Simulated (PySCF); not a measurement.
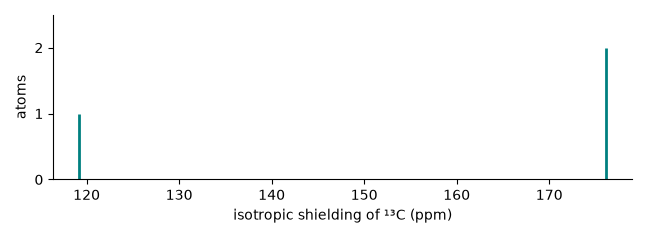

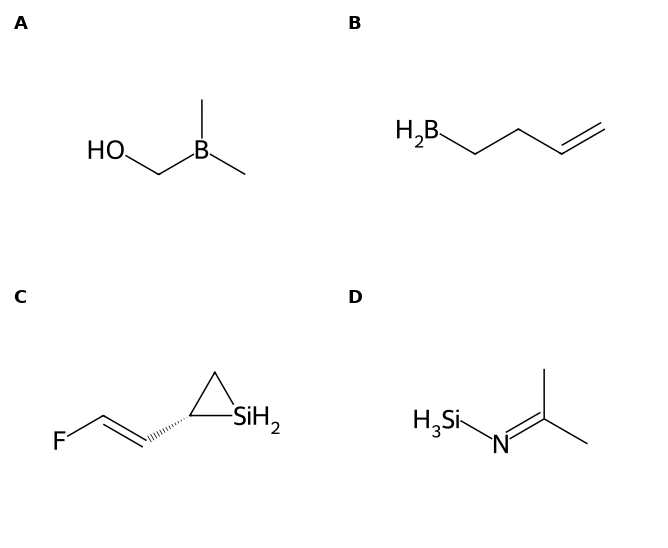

The sticks are computed shieldings of one of the molecules, for one fixed geometry (PBE0-D3(BJ)/def2-SVP) with near-equal lines merged to their mean. Low shielding means a high chemical shift. Method: GIAO PBE0/6-311+G(2d,p) NMR shielding, non-relativistic, gas phase (PySCF 2.14.0).

Match the spectrum to a structure.

A, `CB(C)CO`. Its 3 C atoms give lines at 119.2, 176.1 (2 atoms) ppm.

Timing: 4 timed runs behind this (PBE0/6-311+G(2d,p) NMR shielding) needed 16 to 24 s of wall time each, on one thread of Arm Neoverse V1 or Arm Neoverse V2. Shared hosts.
